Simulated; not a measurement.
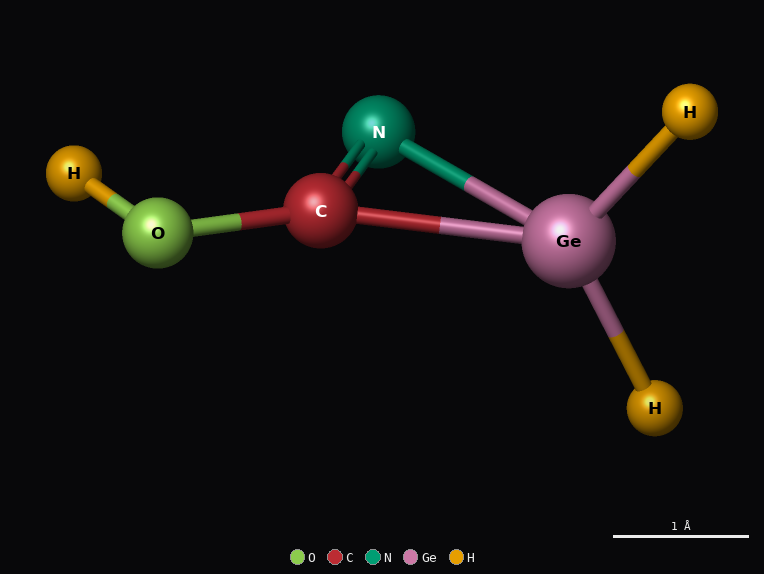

The picture shows the input geometry.

The calculation was set up as follows.

```yaml
crystal:
  periodic: [false, false, false]
  atoms:
    - {symbol: O, position_ang: [1.666092, -0.728515, 0.701431]}
    - {symbol: C, position_ang: [0.476644, -0.373590, 0.240265]}
    - {symbol: N, position_ang: [-0.611923, -0.999424, 0.095272]}
    - {symbol: Ge, position_ang: [-0.729143, 0.847960, -0.478417]}
    - {symbol: H, position_ang: [1.610399, -1.664501, 0.957432]}
    - {symbol: H, position_ang: [-1.537357, 1.775677, 0.422338]}
    - {symbol: H, position_ang: [-0.813511, 1.074394, -1.984019]}
basis:
  gaussian: {orbitals: def2-SVP}
magnetization: {spin_polarized: true, initial_magnetization: 0}
hamiltonian: {xc: {name: revPBE}, dispersion: d3bjatm}
md: {timestep: 1 fs, n_steps: 30, ensemble: nvt_nose_hoover, temperature: 1500, initial_velocities: maxwell_boltzmann, seed: 400}
```

It was started with:

```sh
dft run in.yaml --threads 2 --pin off --events-out ev --progress --plain --max-ram 4352MiB
```

Output (its end):

```
mean field -61122.52897452 eV, -2246.2115094753 hartree, gradient 2.7e-5 eV, S^2 0.000000; 1 other end points of the search recorded, 0 dependent functions left out
the calculation of the forces begins
reference -61122.52901534 eV, -2246.2115109756 hartree; 28, 28 occupied and 61, 61 virtual orbitals, 998 factors
md step    30: t =    30.00 fs  T =   923.5 K  F+E_penalty+E_count = -61122.82762842 eV  E_kin = 0.596874 eV  conserved = -61122.24896533 eV  (34 SCF iters, 3 dispersion substeps)
Total energy: -61122.82766925 eV, -2246.2224863043 hartree
Atom 0 at     1.659038    -0.669142     0.654222 Å, force     2.754827    -2.443996     1.737932 eV/Å
Atom 1 at     0.444126    -0.458340     0.325216 Å, force    -4.134072     0.420082    -1.813926 eV/Å
Atom 2 at    -0.648522    -1.151487     0.110161 Å, force     1.157264     1.575755     0.138637 eV/Å
Atom 3 at    -0.714412     0.874687    -0.481873 Å, force    -0.379891    -0.038195     0.554940 eV/Å
Atom 4 at     1.771920    -1.662428     0.977652 Å, force    -0.323680     1.901675    -0.721790 eV/Å
Atom 5 at    -1.767979     1.915848     0.213367 Å, force     0.770485    -0.977988    -0.076730 eV/Å
Atom 6 at    -0.797816     1.186908    -2.016116 Å, force     0.155066    -0.437332     0.180937 eV/Å
Dipole moment:     0.298684     0.083182     0.066304 e Å
```

Self-consistency was reached.

Cost: the run behind this (7 atoms in its input) needed 67 s of wall time on 2 threads of Arm Neoverse V1. The host was shared, so the time is rough. The program was a development build.
